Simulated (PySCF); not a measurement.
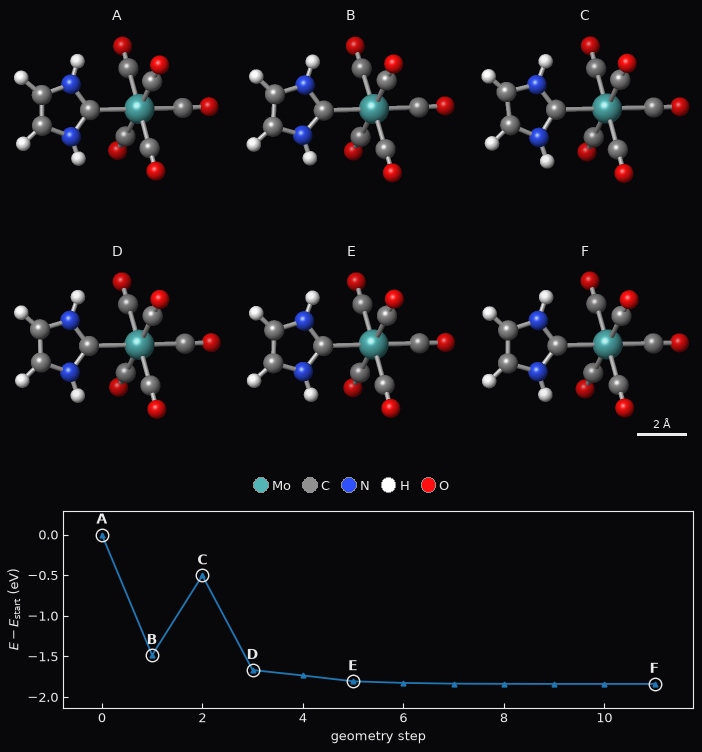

Frames of a relaxation of C$_{8}$H$_{4}$MoN$_{2}$O$_{5}$, marked on the history of the run. The picture is a ball-and-stick view, seen at a tilt.

The start comes from GFN2-xTB. Its atoms were then displaced at random by about 0.03 Å.

Method: PySCF, PBE0-D3(BJ)/def2-SVP geometry optimisation, gas phase. 

What happens along the run?

A C atom moves most after the best rigid fit: 0.15 Å. Largest moves by element: C 0.15 Å, O 0.13 Å, Mo 0.12 Å, H 0.10 Å, N 0.09 Å. Near-neighbour distances that change, for instance: C–Mo 1.824 → 2.040 Å, C–Mo 1.913 → 2.038 Å, C–C 1.265 → 1.358 Å, C–Mo 2.138 → 2.216 Å. Bond angles that change, for instance: C–N–C 106.3° → 112.9°, N–C–H 117.3° → 123.2°, C–Mo–C 95.8° → 90.0°. Over 11 geometry steps the energy falls by 1.838 eV. The run took 8.9 min on 2 threads of Intel(R) Xeon(R) Platinum 8259CL CPU @ 2.50GHz, on a shared host. From step 0 to 1: an H atom moves most (0.15 Å), energy −1.484 eV. From step 1 to 2: C and H atoms move most (0.20 Å), energy +0.981 eV. From step 2 to 3: a C atom moves most (0.13 Å), energy −1.164 eV. From step 3 to 5: an H atom moves most (0.10 Å), energy −0.139 eV. From step 5 to 11: an O atom moves most (0.10 Å), energy −0.032 eV.

```json
{"step": "0", "E − E(0), eV": "0.0000"}
{"step": "1", "E − E(0), eV": "-1.4837"}
{"step": "2", "E − E(0), eV": "-0.5029"}
{"step": "3", "E − E(0), eV": "-1.6671"}
{"step": "4", "E − E(0), eV": "-1.7337"}
{"step": "5", "E − E(0), eV": "-1.8057"}
{"step": "6", "E − E(0), eV": "-1.8254"}
{"step": "7", "E − E(0), eV": "-1.8345"}
{"step": "8", "E − E(0), eV": "-1.8369"}
{"step": "9", "E − E(0), eV": "-1.8378"}
{"step": "10", "E − E(0), eV": "-1.8381"}
{"step": "11", "E − E(0), eV": "-1.8382"}
```
